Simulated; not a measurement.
## Electronic structure of FH5NPSi (SMILES F[SiH2]NP) in real space

Input file:

```
crystal:
  periodic: [false, false, false]
  atoms:
    - {symbol: F, position_ang: [-1.177646, 1.605201, -0.844540]}
    - {symbol: Si, position_ang: [0.273733, 0.987265, -0.576473]}
    - {symbol: N, position_ang: [0.234385, -0.712271, -0.415831]}
    - {symbol: P, position_ang: [-0.336115, -1.631049, 0.917189]}
    - {symbol: H, position_ang: [1.114935, 1.328898, -1.746004]}
    - {symbol: H, position_ang: [0.739289, 1.580149, 0.695329]}
    - {symbol: H, position_ang: [0.436502, -1.280585, -1.223242]}
    - {symbol: H, position_ang: [0.357771, -0.969560, 1.967769]}
    - {symbol: H, position_ang: [-1.554355, -0.954249, 1.208703]}
basis:
  gaussian: {orbitals: def2-TZVPP}
hamiltonian: {xc: pbe0, dispersion: d4}
output: {orbitals: {seedname: orbitals}}
```

Launched as:

```sh
dft run in.yaml --threads 2 --pin off --events-out ev --progress --plain --max-ram 4352MiB
```

Geometry: PBE0-D4/def2-TZVP.

Level of theory: RKS PBE0-D4/def2-TZVPP.

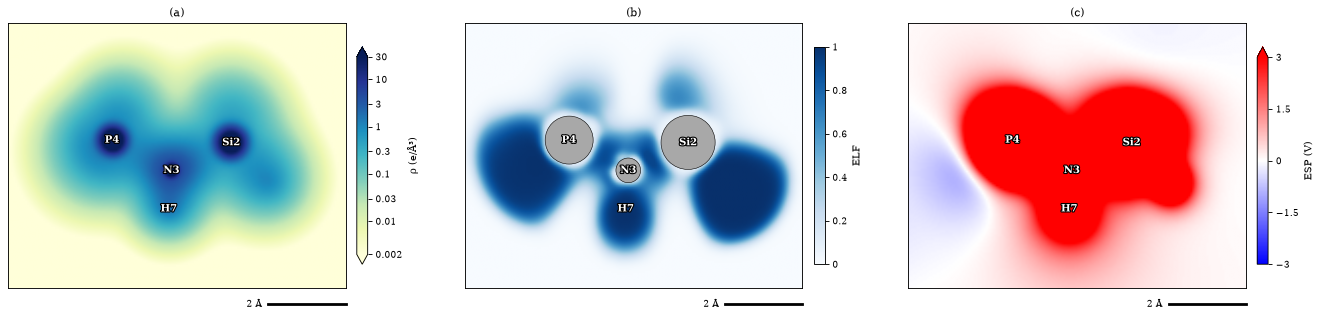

Figure 1. (a) total electron density; (b) electron localisation function; (c) electrostatic potential on the plane of atoms Si2, N3 and P4. Grey discs cover the atomic cores in the ELF map.

What do the fields say about this system?

The plane passes through Si, N, P and H nuclei. Si–N (1.71 Å): ρ is about 1.1 e/Å³ halfway; the ELF peaks at about 0.90 between the atoms (a shared but strongly polarised pair). P–N (1.72 Å): ρ is about 1.3 e/Å³ halfway; the ELF peaks at about 0.90 between the atoms; a polar covalent bond. N–H (1.01 Å): ρ at the midpoint is about 2.9 e/Å³; the ELF climbs to about 1 towards the hydrogen, as it does in any bond to H; a covalent bond by its length. The ELF also peaks beside P4, away from the bonds: lone-pair regions. In this plane, outside the dense part of the molecule, the potential is most negative (−0.9 V) near P4.

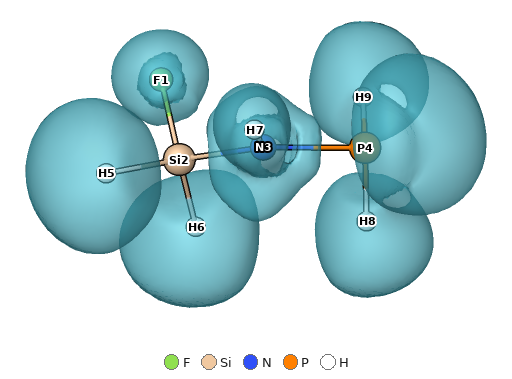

Figure 2. Isosurface of the electron localisation function at 0.75 (cyan), seen from one side. Only the valence region is drawn (cores and ρ < 0.01 e/Å³ removed).

Identify the bonds, lone pairs and shells in this picture.

The surface consists of two regions around hydrogen nuclei, one region wrapped around F (its lone pairs, merged into a ring or cap), one joined region spread over several atoms (H, N), in which their bonds and any lone pairs are merged and one joined region spread over several atoms (H, P), in which their bonds and any lone pairs are merged. Along the contacts the grid gives the following. Si–F (1.60 Å): the ELF peaks at about 0.85 in the valence shell of F, 0.6 Å from its nucleus, and is about 0.50 at the midpoint.

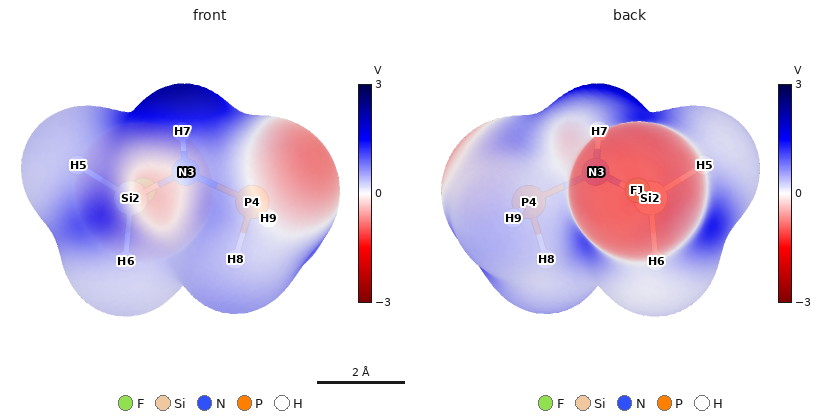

Figure 3. The molecular electrostatic potential painted on the density surface at 0.002 e/bohr³, seen from the front and from behind; the colour scale runs from red (negative) to blue (positive).

Where is the surface potential most negative and most positive?

The most negative region (about −1.0 V) lies over F1, the most positive (about +2.2 V) over H7.

The PBE0-D4/def2-TZVPP single point behind this (9 atoms in its input) took 4 s on 2 threads of Arm Neoverse V1. The host was shared, and the program was a development build.
